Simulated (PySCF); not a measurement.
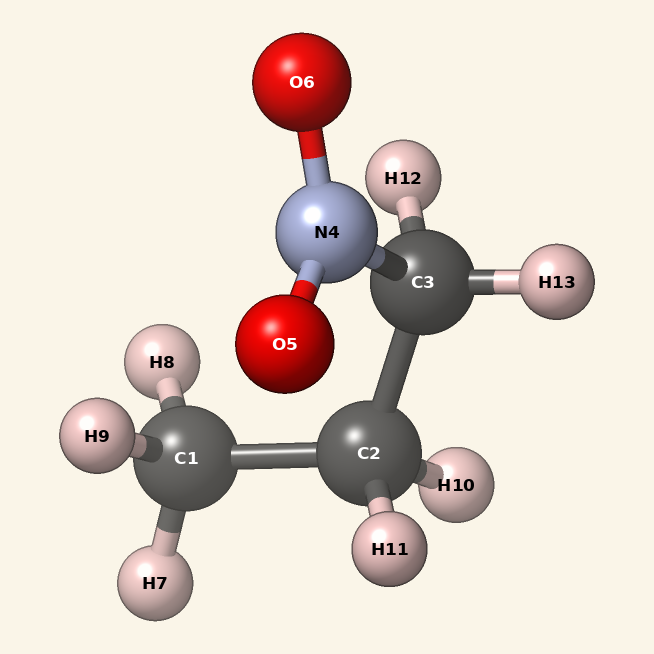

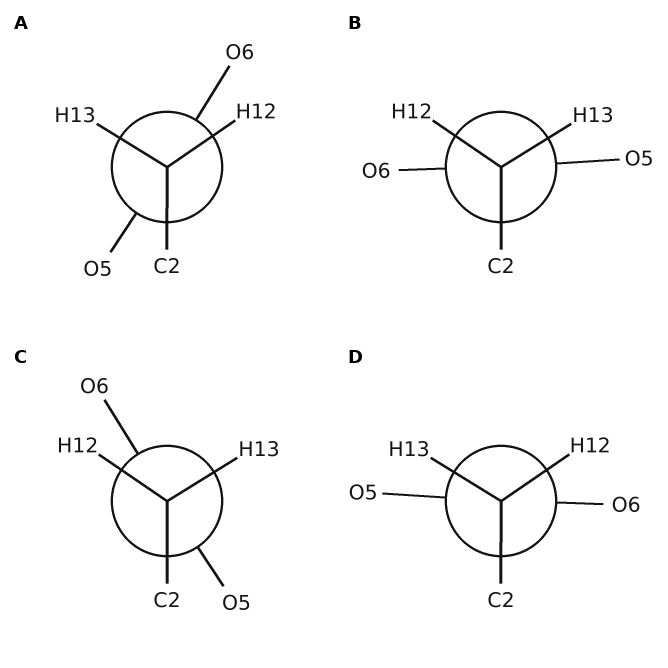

Depth is shown by fading: the farther an atom, the more it takes the colour of the background. Bonds that would overlap in a projection are set slightly apart. Computed geometry: PBE0-D3(BJ)/def2-SVP optimisation. No frequency run is at hand to confirm it as a minimum.

Which Newman projection shows the view along C3–N4, with C3 in front?

A. The torsion angle C2–C3–N4–O5 is 34°, synclinal (gauche).

Timing: the PBE0-D3(BJ)/def2-SVP geometry optimisation behind this (13 atoms in its input) took 81 s of wall time on one thread of Arm Neoverse V1, with a peak memory of 0.52 GiB. The host was shared, so the time is rough.
